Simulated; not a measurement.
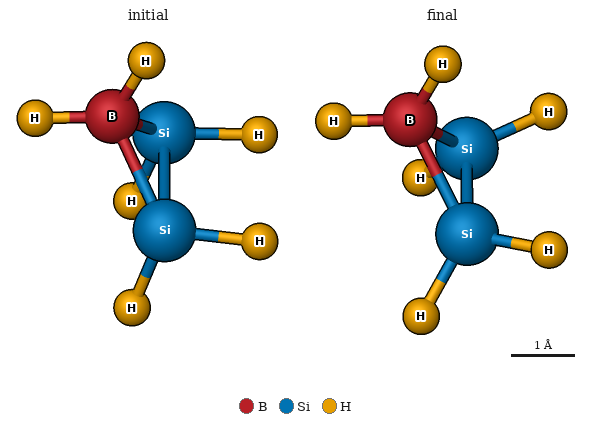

The structure of BSi2H6 (charge −1) before (left) and after (right) a relaxation, at one scale.

Style: ball-and-stick. Shown from a free direction.

Level of theory: RKS PBE0-D4/def2-TZVPD. (force threshold 0.005 eV/Å; at most 200 steps)

Question: Summarise the run.

Answer: Over 9 geometry steps the energy falls by 6.18 kcal/mol. The largest force component goes from 0.31 to 0.0039 eV/Å. The largest moves after the best rigid fit, 0.47 Å, are those of H atoms. Largest moves by element: H 0.47 Å, Si 0.28 Å, B 0.08 Å. Some distances before and after: Si–Si 2.626 → 2.302 Å, H–Si 1.522 → 1.501 Å, B–Si 2.021 → 2.035 Å, B–H 1.223 → 1.211 Å. Bond angles that change, for instance: Si–Si–H 94.5° → 118.5°, Si–Si–H 94.6° → 118.5°, Si–Si–H 94.9° → 118.6°.

The PBE0-D4/def2-TZVPD run behind this (9 atoms in its input) took 18 s of wall time on 2 threads of AMD EPYC 9R45. The host was shared, and the program was a development build.
